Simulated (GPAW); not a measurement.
# PtSeS: electron bands

A single layer of PtSeS with a hexagonal cell, 2.5 Å from its lowest to its highest nuclei, with a = 3.585 Å in the plane. The bands below were computed with LDA in GPAW (a plane-wave cutoff of 450 eV). Dots are the computed points. Zero is the top of the valence band.

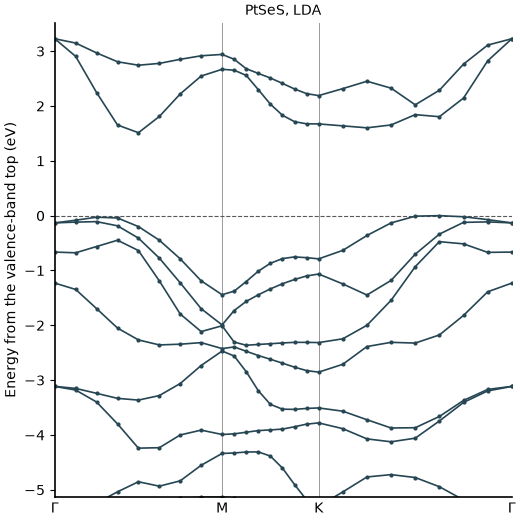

**Where on the path does the valence band peak?** Between Γ and K (about 37 % of the way from Γ).

**Where does the lowest empty state lie?** Between M and Γ (about 50 % of the way from M).

**Is the gap on this path direct, and how large is it?** Indirect, 1.51 eV; the smallest vertical gap is 1.70 eV.

Gaps from LDA tend to fall short of measured ones, often by a third or more. Spin–orbit coupling is left out.

Measured cost of this study's runs, whether or not they are used above (GPAW, LDA, PtSeS, 3 atoms, cutoff 450 eV), all on 8 MPI ranks of Arm Neoverse V1, overloaded host:

| run | k-mesh | wall time |
| --- | --- | --- |
| SCF | 12×12×1 | 57 s |
| bands | – | 68 s |

Each time is that of one step. Some steps read the files of earlier runs, which need not all be listed here.
